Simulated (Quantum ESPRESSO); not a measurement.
# Band structure of BaIF

A single layer of BaIF with a hexagonal cell, 3.3 Å from its lowest to its highest nuclei; a = 4.353 Å in the plane. These bands were taken from a PBE calculation with spin–orbit coupling by Quantum ESPRESSO (a plane-wave cutoff of 1034 eV). Dots are the computed points. Zero is the top of the valence band.

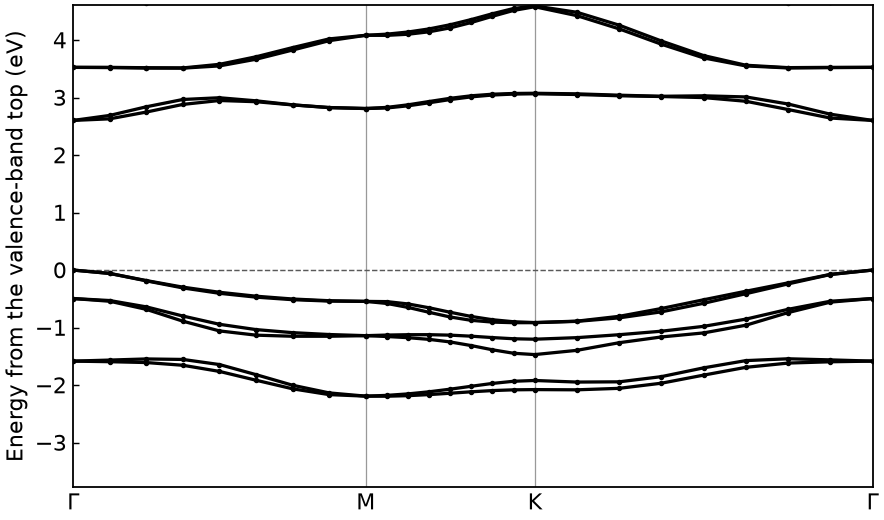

Both band edges lie at Γ on this path. The gap is 2.60 eV and direct on this path, to within 0.01 eV. Gaps from PBE tend to fall short of measured ones, often by a third or more.

Wall times in the study that this comes from, which may hold more runs than are used here (Quantum ESPRESSO's pw.x, PBE, spin-orbit, BaIF, 3 atoms, cutoff 76 Ry), all on 4 MPI ranks of AMD EPYC 9R14 (Zen 4), shared host:

| run | k-mesh | wall time |
| --- | --- | --- |
| SCF | 9×9×1 | 94 s |
| bands at fixed density | – | 67 s |

Each time is that of one step. Some steps read the files of earlier runs, which need not all be listed here.

[This study's Quantum ESPRESSO runs used version 7.5.]
